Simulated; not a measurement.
# Ligand exchange: C3H8O + B(CH3)(OH)2 → C3H8O2 + BH(CH3)(OH)

Species: C3H8O (1-propanol) `CCCO`, singlet; B(CH3)(OH)2 (methylboronic acid), singlet; C3H8O2 (1,3-propanediol) `OCCCO`, singlet; BH(CH3)(OH), singlet. The partners trade H for OH: C–H and B–OH bonds give way to C–OH and B–H.

Shapes, held fixed at every level: PBE0-D4/def2-TZVP. Flexible molecules stand in one conformer, not always the lowest. Programs: an electronic-structure code. The zero-point and thermal change to 298 K, harmonic and unscaled (PBE0-D4/def2-TZVP), is -3.0 kJ/mol.

```
                level                    kind  ΔH(298 K) (kJ/mol)  less CCSD(T)/CBS estimate core time (sum over the molecules)
 r2SCAN-D4/def2-TZVPP                meta-GGA              +208.7                       +1.9                               44 s
  BHLYP-D4/def2-TZVPP           global hybrid              +207.8                       +1.0                               28 s
   PBE0-D4/def2-TZVPP           global hybrid              +204.0                       -2.8                               25 s
r2SCAN0-D4/def2-TZVPP           global hybrid              +210.5                       +3.7                               41 s
   wB97M-V/def2-TZVPP  range-separated hybrid              +205.0                       -1.8                               98 s
   CCSD(T)/def2-TZVPP   coupled cluster or CI              +205.9                       -0.9                             21 min
 CCSD(T)/CBS estimate   coupled cluster or CI              +206.8                        0.0                             25 min
```

The highest level, CCSD(T)/CBS estimate, gives ΔH(298 K) = +206.8 kJ/mol; the levels span +204.0 to +210.5. The column of differences is taken from that level and isn't an error. No measured value is set beside it here. The CBS estimate extrapolates MP2 from def2-TZVPP and def2-QZVPP and adds CCSD(T) − MP2 in the triple-zeta set, cores frozen. Core time is wall time times threads, on shared x86 and Arm servers, and rough.

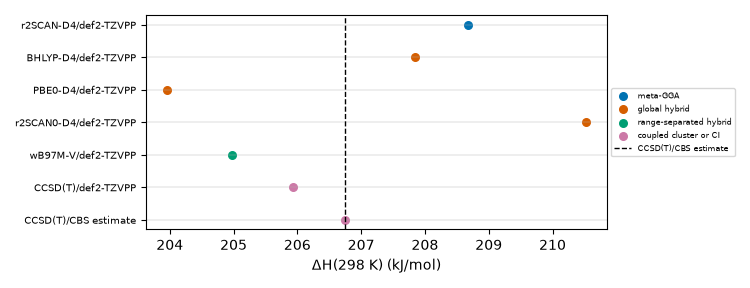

The values of the table, level by level.

Timing: 28 of the runs behind this (inputs of 8 to 13 atoms) needed 1.2 s to 4.4 min of wall time each (median 4.4 s), on 2 to 4 threads of Arm Neoverse V1 (where recorded), plus one NVIDIA H100 GPU for one of the runs. For example: PBE0-D4/def2-TZVPP single point (4 runs), 1.2 to 3.4 s each on 2 to 4 threads; r2SCAN0-D4/def2-TZVPP single point (4 runs), 1.9 to 5 s each on 2 to 4 threads; wB97M-V/def2-TZVPP single point (4 runs), 4.3 to 12 s each on 2 to 4 threads; PBE0-D4/def2-TZVP vibrational analysis (4 runs), 39 s to 3.3 min each on 2 to 4 threads. Each time covers all that its run computed. Some hosts and some GPUs were shared with other jobs. The program was a development build.
